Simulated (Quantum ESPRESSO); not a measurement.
**LuBi (invented, zincblende type): deformation potentials from strained cells**

What does a small strain do to the gap and valleys of LuBi (invented, zincblende type)? The cell was relaxed beforehand at this level; its volume lies 31.7 % under that of the starting entry.

Program: Quantum ESPRESSO 7.5. Level of theory: DFT PBEsol, scalar-relativistic, plane waves, PseudoDojo norm-conserving pseudopotentials. Results are calculated unless marked as measured.

**1. The starting structure**

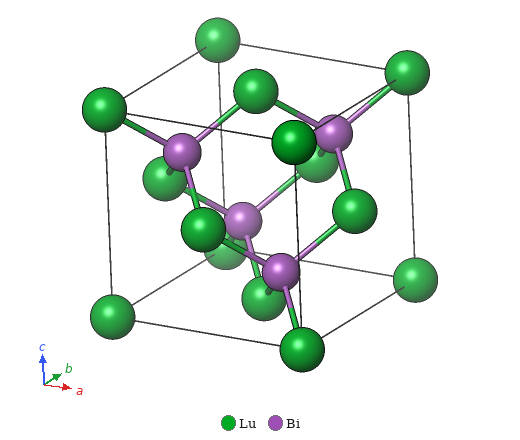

The starting structure, seen slightly off an axis (lutetium green, bismuth purple). This picture shows the conventional cell, with its axes. Bonds to atoms that aren't drawn are left out. Some periodic images of atoms are drawn too.

**2. Ground state**

The self-consistent density of the unstrained cell, on which its band runs build.

File scf.in:

```
 &control
    calculation='scf',
    prefix='x',
    outdir='./tmp',
    pseudo_dir='./pseudo',
    tprnfor=.true.,
    tstress=.true.,
 /
 &system
    ibrav=0,
    nat=2,
    ntyp=2,
    ecutwfc=100.0,
    occupations='fixed',
    nbnd=22,
 /
 &electrons
    conv_thr=1.0d-12,
    mixing_beta=0.7,
    electron_maxstep=100,
 /
ATOMIC_SPECIES
 Lu    174.9668  Lu.upf
 Bi    208.9804  Bi.upf
CELL_PARAMETERS angstrom
     0.000000000    3.436523609    3.436523609
     3.436523609    0.000000000    3.436523609
     3.436523609    3.436523609    0.000000000
ATOMIC_POSITIONS crystal
 Lu     0.000000000   0.000000000   0.000000000
 Bi     0.250000000   0.250000000   0.250000000
K_POINTS automatic
 8 8 8 0 0 0
```

The run is started by

```bash
$ OMP_NUM_THREADS=1 mpirun -n 4 pw.x -nk 4 -in scf.in > scf.out
```

The program printed:

```text
Program PWSCF v.7.5

     This program is part of the open-source Quantum ESPRESSO suite
     for quantum simulation of materials; please cite
         "P. Giannozzi et al., J. Phys.:Condens. Matter 21 395502 (2009);
         "P. Giannozzi et al., J. Phys.:Condens. Matter 29 465901 (2017);
         "P. Giannozzi et al., J. Chem. Phys. 152 154105 (2020);
     in publications or presentations arising from this work. More details at

     Message from routine setup:
[...]
Total force =     0.000000     Total SCF correction =     0.000000

     Computing stress (Cartesian axis) and pressure

          total   stress  (Ry/bohr**3)                   (kbar)     P=        0.02
[...]
-0.00000000   0.00000013   0.00000000           -0.00        0.02        0.00
   0.00000000   0.00000000   0.00000013            0.00        0.00        0.02

     Writing all to output data dir ./tmp/x.save/ :
     XML data file, charge density, pseudopotentials, collected wavefunctions

   JOB DONE.
[key lines of the parts left out:]
!    total energy              =    -656.80306893 Ry
convergence has been achieved in  10 iterations
```

Wall time 35 s (4 MPI ranks of Arm Neoverse V1, shared host); peak memory 0.15 GiB.

Numbers from this step:

* free energy: -8936.2610 eV
* energy per atom: -4468.1305 eV
* volume per atom: 40.58 Å³
* pressure: 0.002 GPa
* gap on the ground-state mesh: 1.420 eV

At this level the gap is 1.42 eV on the k-mesh of the self-consistent run, which can miss the band edges.

**3. Curvature at the band edges**

The curvature is taken from levels at small steps around each extremum, in 13 directions and at two step lengths.

File bands.in:

```
 &control
  verbosity = 'high'
    calculation='bands',
    prefix='x',
    outdir='./tmp',
    pseudo_dir='./pseudo',
 /
 &system
  nbnd = 28
    ibrav=0,
    nat=2,
    ntyp=2,
    ecutwfc=100.0,
    occupations='fixed',
 /
 &electrons
  diago_full_acc = .true.
  diago_thr_init = 1.0d-9
    conv_thr=1.0d-12,
    mixing_beta=0.7,
    electron_maxstep=100,
 /
ATOMIC_SPECIES
 Lu    174.9668  Lu.upf
 Bi    208.9804  Bi.upf
CELL_PARAMETERS angstrom
     0.000000000    3.436523609    3.436523609
     3.436523609    0.000000000    3.436523609
     3.436523609    3.436523609    0.000000000
ATOMIC_POSITIONS crystal
 Lu     0.000000000   0.000000000   0.000000000
 Bi     0.250000000   0.250000000   0.250000000
K_POINTS crystal
 159
   0.000000000 -0.500000000 -0.500000000 1
   0.000000000 -0.478122411 -0.478122411 1
   0.021877589 -0.500000000 -0.478122411 1
   0.021877589 -0.478122411 -0.500000000 1
   0.015469791 -0.484530209 -0.469060417 1
  -0.015469791 -0.484530209 -0.500000000 1
   0.015469791 -0.469060417 -0.484530209 1
  -0.015469791 -0.500000000 -0.484530209 1
      [... 151 more points cut here ...]
```

The run is started by

```bash
$ OMP_NUM_THREADS=1 mpirun -n 4 pw.x -nk 4 -in bands.in > bands.out
```

The program printed:

```text
[banner, memory and clock lines left out]
Program PWSCF v.7.5

     Atomic positions and unit cell read from directory:
     ./tmp/x.save/

     Message from routine setup:
     using ibrav=0 with symmetry is DISCOURAGED, use correct ibrav instead

     G-vector sticks info

     bravais-lattice index     =            0
     lattice parameter (alat)  =       9.1840  a.u.
     unit-cell volume          =     547.7528 (a.u.)^3
     number of atoms/cell      =            2
     number of atomic types    =            2
     number of electrons       =        40.00
[...]
11.4083  14.5357  15.3271  17.5867

          k =-0.7071 0.0309 0.0000 (  9264 PWs)   bands (ev):

[...]
11.4178  14.5692  15.3314  17.5629

          k =-0.7071 0.0000 0.0309 (  9264 PWs)   bands (ev):

[...]
11.4178  14.5692  15.3314  17.5629

     [... levels at further points cut ...]
          k =-0.6714-0.0357-0.0357 (  9243 PWs)   bands (ev):

[...]
-13.1534  -1.4398   2.8887   2.8887   2.8962   2.8975   2.8983   2.8999
     2.9044   5.2670   7.5261   7.5896   9.0388  10.0165  11.1402  11.4349
    11.4440  14.5359  15.3202  17.4975

     XML data file, pseudopotentials, collected wavefunctions
```

It took 99 s on 4 MPI ranks; peak memory 0.09 GiB.

This step gave:

```
gap                             : 1.420 eV
least direct gap at the extrema : 1.420 eV
```

Principal masses from central differences at 0.008 and 0.03 1/Å; none where several bands meet, where no mass tensor could be fitted or where the gap at the point is too small for a parabola; 0.04 and 0.08 1/Å away from Γ, extrapolated to zero step, since the plane-wave count jumps with k. Band extrema:

| band | point | k1 | k2 | k3 | valleys in the zone | degeneracy | E - E_VBM (eV) | direct gap there (eV) | m1 (m_e) | m2 (m_e) | m3 (m_e) | DOS mass of one valley (m_e) | conductivity mass (m_e) | non-parabolicity (1/eV) |
| --- | --- | --- | --- | --- | --- | --- | --- | --- | --- | --- | --- | --- | --- | --- |
| conduction | X | 0 | -0.5 | -0.5 | 3 | 1 | 1.42 | 1.42 | 1.06 | 1.08 | 1.08 | 1.07 | 1.07 | - |
| conduction | Γ | 0 | 0 | 0 | 1 | 1 | 1.808 | 2.186 | 0.172 | 0.172 | 0.172 | 0.172 | 0.172 | - |
| valence | X | 0 | -0.5 | -0.5 | 3 | 2 | 0 | 1.42 | - | - | - | - | - | - |

The refined gap is 1.420 eV, within a few meV of the value on the ground-state mesh. Spin–orbit coupling is left out, and with these heavy atoms it can move the edges and change the masses.

**4. Ground state of the strained cell: uniform, +1 %**

Uniform scaling of the cell gives the volume potentials and the stiffness against it.

The cell differs from the one that the last finished run ended in (a 4.860 → 4.909 Å, b 4.860 → 4.909 Å, c 4.860 → 4.909 Å).

Edit scf.in of step 2 so:

```diff
@@ -17,3 +17,3 @@
  &electrons
-    conv_thr=1.0d-12,
+    conv_thr=1.0d-10,
     mixing_beta=0.7,
@@ -25,5 +25,5 @@
 CELL_PARAMETERS angstrom
-     0.000000000    3.436523609    3.436523609
-     3.436523609    0.000000000    3.436523609
-     3.436523609    3.436523609    0.000000000
+     0.000000000    3.470888845    3.470888845
+     3.470888845    0.000000000    3.470888845
+     3.470888845    3.470888845    0.000000000
 ATOMIC_POSITIONS crystal
@@ -32,2 +32,2 @@
 K_POINTS automatic
- 8 8 8 0 0 0
+ 6 6 6 0 0 0
```

The run is started by

```bash
$ OMP_NUM_THREADS=1 mpirun -n 4 pw.x -nk 4 -in scf.in > scf.out
```

The program printed:

```text
[banner, memory and clock lines left out]
Program PWSCF v.7.5

     Message from routine setup:
     using ibrav=0 with symmetry is DISCOURAGED, use correct ibrav instead

     G-vector sticks info

     bravais-lattice index     =            0
     lattice parameter (alat)  =       9.2759  a.u.
     unit-cell volume          =     564.3502 (a.u.)^3
     number of atoms/cell      =            2
     number of atomic types    =            2
     number of electrons       =        40.00
[...]
atom    2 type  2   force =    -0.00000000   -0.00000000    0.00000000

     Total force =     0.000000     Total SCF correction =     0.000000

     Computing stress (Cartesian axis) and pressure

          total   stress  (Ry/bohr**3)                   (kbar)     P=      -10.37
[...]
0.00000000  -0.00007047   0.00000000            0.00      -10.37        0.00
  -0.00000000   0.00000000  -0.00007047           -0.00        0.00      -10.37

     XML data file, charge density, pseudopotentials, collected wavefunctions
[key lines of the parts left out:]
!    total energy              =    -656.80243565 Ry
convergence has been achieved in   9 iterations
```

The job ended after 18 s (4 MPI ranks; peak memory 0.25 GiB; 71 s of CPU time).

The run ends at a pressure of -1.04 GPa.

**5. Strained cell: uniform, +1 %**

The levels at the band extrema in this cell.

File bands.in:

```
 &control
  verbosity = 'high'
    calculation='bands',
    prefix='x',
    outdir='./tmp',
    pseudo_dir='./pseudo',
 /
 &system
  nbnd = 27
    ibrav=0,
    nat=2,
    ntyp=2,
    ecutwfc=100.0,
    occupations='fixed',
 /
 &electrons
  diago_full_acc = .true.
  diago_thr_init = 1.0d-9
    conv_thr=1.0d-10,
    mixing_beta=0.7,
    electron_maxstep=100,
 /
ATOMIC_SPECIES
 Lu    174.9668  Lu.upf
 Bi    208.9804  Bi.upf
CELL_PARAMETERS angstrom
     0.000000000    3.470888845    3.470888845
     3.470888845    0.000000000    3.470888845
     3.470888845    3.470888845    0.000000000
ATOMIC_POSITIONS crystal
 Lu     0.000000000   0.000000000   0.000000000
 Bi     0.250000000   0.250000000   0.250000000
K_POINTS crystal
 7
   0.000000000  0.500000000  0.500000000 1
   0.500000000  0.000000000  0.500000000 1
   0.500000000  0.500000000  0.000000000 1
   0.000000000  0.000000000  0.000000000 1
   0.000000000  0.500000000  0.500000000 1
   0.500000000  0.000000000  0.500000000 1
   0.500000000  0.500000000  0.000000000 1
```

The run is started by

```bash
$ OMP_NUM_THREADS=1 mpirun -n 4 pw.x -nk 4 -in bands.in > bands.out
```

The program printed:

```text
[banner, memory and clock lines left out]
Program PWSCF v.7.5

     Atomic positions and unit cell read from directory:
     ./tmp/x.save/

     Message from routine setup:
     using ibrav=0 with symmetry is DISCOURAGED, use correct ibrav instead

     G-vector sticks info

     bravais-lattice index     =            0
     lattice parameter (alat)  =       9.2759  a.u.
     unit-cell volume          =     564.3502 (a.u.)^3
     number of atoms/cell      =            2
     number of atomic types    =            2
     number of electrons       =        40.00
[...]
10.9946  14.0007  14.8173

          k = 0.0000 0.0000 0.7071 (  9528 PWs)   bands (ev):

[...]
10.9946  14.0007  14.8173

          k = 0.0000 0.0000 0.0000 (  9505 PWs)   bands (ev):

[...]
13.8920  13.8920  14.1358

     [... levels at further points cut ...]
          k = 0.0000 0.0000 0.7071 (  9528 PWs)   bands (ev):

[...]
-13.4774  -1.7434   2.4635   2.4635   2.4725   2.4725   2.4730   2.4747
     2.4790   4.9616   7.2481   7.2481   8.7017   9.5616  10.7787  10.9946
    10.9946  14.0007  14.8173

     XML data file, pseudopotentials, collected wavefunctions
```

It took 4.4 s on 4 MPI ranks; peak memory 0.25 GiB.

From the highest filled level of the list; bands 1 to 20 are filled. Levels at the listed points:

```csv
k1,k2,k3,band 18 (eV),band 19 (eV),band 20 (eV),band 21 (eV),band 22 (eV),band 23 (eV)
0,0.5,0.5,-2.287,0,0,1.454,2.313,3.531
0.5,0,0.5,-2.287,0,0,1.454,2.313,3.531
0.5,0.5,0,-2.287,0,0,1.454,2.313,3.531
0,0,0,-0.3426,-0.3426,-0.3426,1.701,3.038,3.038
0,0.5,0.5,-2.287,0,0,1.454,2.313,3.531
0.5,0,0.5,-2.287,0,0,1.454,2.313,3.531
0.5,0.5,0,-2.287,0,0,1.454,2.313,3.531
```

**6. Ground state of the strained cell: uniform, -1 %**

The same strain reversed: the difference of the two runs gives the linear term.

The cell differs from the one that the last finished run ended in (a 4.909 → 4.811 Å, b 4.909 → 4.811 Å, c 4.909 → 4.811 Å).

Edit scf.in of step 4 so:

```diff
@@ -25,5 +25,5 @@
 CELL_PARAMETERS angstrom
-     0.000000000    3.470888845    3.470888845
-     3.470888845    0.000000000    3.470888845
-     3.470888845    3.470888845    0.000000000
+     0.000000000    3.402158373    3.402158373
+     3.402158373    0.000000000    3.402158373
+     3.402158373    3.402158373    0.000000000
 ATOMIC_POSITIONS crystal
```

The run is started by

```bash
$ OMP_NUM_THREADS=1 mpirun -n 4 pw.x -nk 4 -in scf.in > scf.out
```

The program printed:

```text
[banner, memory and clock lines left out]
Program PWSCF v.7.5

     Message from routine setup:
     using ibrav=0 with symmetry is DISCOURAGED, use correct ibrav instead

     G-vector sticks info

     bravais-lattice index     =            0
     lattice parameter (alat)  =       9.0922  a.u.
     unit-cell volume          =     531.4840 (a.u.)^3
     number of atoms/cell      =            2
     number of atomic types    =            2
     number of electrons       =        40.00
[...]
atom    2 type  2   force =     0.00000000   -0.00000000   -0.00000000

     Total force =     0.000000     Total SCF correction =     0.000000

     Computing stress (Cartesian axis) and pressure

          total   stress  (Ry/bohr**3)                   (kbar)     P=       11.84
[...]
-0.00000000   0.00008046  -0.00000000           -0.00       11.84       -0.00
  -0.00000000   0.00000000   0.00008046           -0.00        0.00       11.84

     XML data file, charge density, pseudopotentials, collected wavefunctions
[key lines of the parts left out:]
!    total energy              =    -656.80239082 Ry
convergence has been achieved in  10 iterations
```

It took 20 s on 4 MPI ranks; peak memory 0.25 GiB.

The run ends at a pressure of 1.18 GPa.

**7. Strained cell: uniform, -1 %**

Edit bands.in of step 5 so:

```diff
@@ -26,5 +26,5 @@
 CELL_PARAMETERS angstrom
-     0.000000000    3.470888845    3.470888845
-     3.470888845    0.000000000    3.470888845
-     3.470888845    3.470888845    0.000000000
+     0.000000000    3.402158373    3.402158373
+     3.402158373    0.000000000    3.402158373
+     3.402158373    3.402158373    0.000000000
 ATOMIC_POSITIONS crystal
```

The run is started by

```bash
$ OMP_NUM_THREADS=1 mpirun -n 4 pw.x -nk 4 -in bands.in > bands.out
```

The program printed:

```text
[banner, memory and clock lines left out]
Program PWSCF v.7.5

     Atomic positions and unit cell read from directory:
     ./tmp/x.save/

     Message from routine setup:
     using ibrav=0 with symmetry is DISCOURAGED, use correct ibrav instead

     G-vector sticks info

     bravais-lattice index     =            0
     lattice parameter (alat)  =       9.0922  a.u.
     unit-cell volume          =     531.4840 (a.u.)^3
     number of atoms/cell      =            2
     number of atomic types    =            2
     number of electrons       =        40.00
[...]
11.8161  15.1530  15.8635

          k = 0.0000 0.0000 0.7071 (  8984 PWs)   bands (ev):

[...]
11.8161  15.1530  15.8635

          k = 0.0000 0.0000 0.0000 (  8873 PWs)   bands (ev):

[...]
14.8336  14.8336  15.2382

     [... levels at further points cut ...]
          k = 0.0000 0.0000 0.7071 (  8984 PWs)   bands (ev):

[...]
-12.8174  -1.1129   3.3292   3.3292   3.3375   3.3375   3.3403   3.3404
     3.3408   5.5390   7.9585   7.9585   9.3418  10.3588  11.5771  11.8161
    11.8161  15.1530  15.8635

     XML data file, pseudopotentials, collected wavefunctions
```

It took 4.5 s on 4 MPI ranks; peak memory 0.25 GiB; 17 s of CPU time.

From the highest filled level of the list; bands 1 to 20 are filled. Levels at the listed points:

```
 k1   k2   k3  band 18 (eV)  band 19 (eV)  band 20 (eV)  band 21 (eV)  band 22 (eV)  band 23 (eV)
  0  0.5  0.5         -2.42             0             0         1.383           2.4         3.619
0.5    0  0.5         -2.42             0             0         1.383           2.4         3.619
0.5  0.5    0         -2.42             0             0         1.383           2.4         3.619
  0    0    0        -0.416        -0.416        -0.416         1.916         3.102         3.102
  0  0.5  0.5         -2.42             0             0         1.383           2.4         3.619
0.5    0  0.5         -2.42             0             0         1.383           2.4         3.619
0.5  0.5    0         -2.42             0             0         1.383           2.4         3.619
```

**8. Ground state of the strained cell: along z, +1 %**

A stretch along z lowers the symmetry: it can split degenerate edges and shift valleys on the z axis against those on x and y.

The cell differs from the one that the last finished run ended in (a 4.811 → 4.884 Å, b 4.811 → 4.884 Å, c 4.811 → 4.860 Å, γ 60.0 → 59.7°).

Edit scf.in of step 6 so:

```diff
@@ -25,5 +25,5 @@
 CELL_PARAMETERS angstrom
-     0.000000000    3.402158373    3.402158373
-     3.402158373    0.000000000    3.402158373
-     3.402158373    3.402158373    0.000000000
+     0.000000000    3.436523609    3.470888845
+     3.436523609    0.000000000    3.470888845
+     3.436523609    3.436523609    0.000000000
 ATOMIC_POSITIONS crystal
```

The run is started by

```bash
$ OMP_NUM_THREADS=1 mpirun -n 4 pw.x -nk 4 -in scf.in > scf.out
```

The program printed:

```text
[banner, memory and clock lines left out]
Program PWSCF v.7.5

     Message from routine setup:
     using ibrav=0 with symmetry is DISCOURAGED, use correct ibrav instead

     G-vector sticks info

     bravais-lattice index     =            0
     lattice parameter (alat)  =       9.2301  a.u.
     unit-cell volume          =     553.2303 (a.u.)^3
     number of atoms/cell      =            2
     number of atomic types    =            2
     number of electrons       =        40.00
[...]
atom    2 type  2   force =    -0.00000000    0.00000000   -0.00000000

     Total force =     0.000000     Total SCF correction =     0.000000

     Computing stress (Cartesian axis) and pressure

          total   stress  (Ry/bohr**3)                   (kbar)     P=       -3.61
[...]
0.00000000  -0.00002363   0.00000000            0.00       -3.48        0.00
  -0.00000000  -0.00000000  -0.00002644           -0.00       -0.00       -3.89

     XML data file, charge density, pseudopotentials, collected wavefunctions
[key lines of the parts left out:]
!    total energy              =    -656.80296122 Ry
convergence has been achieved in   9 iterations
```

It took 34 s on 4 MPI ranks; peak memory 0.25 GiB; 2.2 min of CPU time.

The run ends at a pressure of -0.36 GPa.

**9. Strained cell: along z, +1 %**

Edit bands.in of step 7 so:

```diff
@@ -26,5 +26,5 @@
 CELL_PARAMETERS angstrom
-     0.000000000    3.402158373    3.402158373
-     3.402158373    0.000000000    3.402158373
-     3.402158373    3.402158373    0.000000000
+     0.000000000    3.436523609    3.470888845
+     3.436523609    0.000000000    3.470888845
+     3.436523609    3.436523609    0.000000000
 ATOMIC_POSITIONS crystal
```

The run is started by

```bash
$ OMP_NUM_THREADS=1 mpirun -n 4 pw.x -nk 4 -in bands.in > bands.out
```

The program printed:

```text
[banner, memory and clock lines left out]
Program PWSCF v.7.5

     Atomic positions and unit cell read from directory:
     ./tmp/x.save/

     Message from routine setup:
     using ibrav=0 with symmetry is DISCOURAGED, use correct ibrav instead

     G-vector sticks info

     bravais-lattice index     =            0
     lattice parameter (alat)  =       9.2301  a.u.
     unit-cell volume          =     553.2303 (a.u.)^3
     number of atoms/cell      =            2
     number of atomic types    =            2
     number of electrons       =        40.00
[...]
11.2708  14.3730  15.1551

          k = 0.0000 0.0000 0.7036 (  9376 PWs)   bands (ev):

[...]
11.2636  14.3785  15.1716

          k = 0.0000 0.0000 0.0000 (  9369 PWs)   bands (ev):

[...]
14.2175  14.2175  14.4459

     [... levels at further points cut ...]
          k = 0.0000 0.0000 0.7036 (  9376 PWs)   bands (ev):

[...]
-13.2606  -1.5416   2.7463   2.7463   2.7542   2.7542   2.7578   2.7581
     2.7601   5.1258   7.5058   7.5058   8.9002   9.8327  11.0429  11.2636
    11.2636  14.3785  15.1716

     XML data file, pseudopotentials, collected wavefunctions
```

Wall time 4.7 s (4 MPI ranks); peak memory 0.25 GiB.

From the highest filled level of the list; bands 1 to 20 are filled. Levels at the listed points:

| k1 | k2 | k3 | band 18 (eV) | band 19 (eV) | band 20 (eV) | band 21 (eV) | band 22 (eV) | band 23 (eV) |
| --- | --- | --- | --- | --- | --- | --- | --- | --- |
| 0 | 0.5 | 0.5 | -2.345 | -0.0469 | -0.0351 | 1.41 | 2.308 | 3.533 |
| 0.5 | 0 | 0.5 | -2.345 | -0.0469 | -0.0351 | 1.41 | 2.308 | 3.533 |
| 0.5 | 0.5 | 0 | -2.38 | 0 | 0 | 1.394 | 2.327 | 3.537 |
| 0 | 0 | 0 | -0.4044 | -0.387 | -0.387 | 1.744 | 3.01 | 3.057 |
| 0 | 0.5 | 0.5 | -2.345 | -0.0469 | -0.0351 | 1.41 | 2.308 | 3.533 |
| 0.5 | 0 | 0.5 | -2.345 | -0.0469 | -0.0351 | 1.41 | 2.308 | 3.533 |
| 0.5 | 0.5 | 0 | -2.38 | 0 | 0 | 1.394 | 2.327 | 3.537 |

(Part 1 of 2 ends here.)

[Launcher and loader lines and one remark on files are left out of these logs.]

[Logs are printed without paths, hosts, clocks, repeated set-up lines and the standing remarks that a program may print on its own settings, such as how far it seeks lower states.]

[Hosts, paths, dates, database ids (printed as entryN), source tags and the programs' standing remarks are cut or masked in the printed files.]
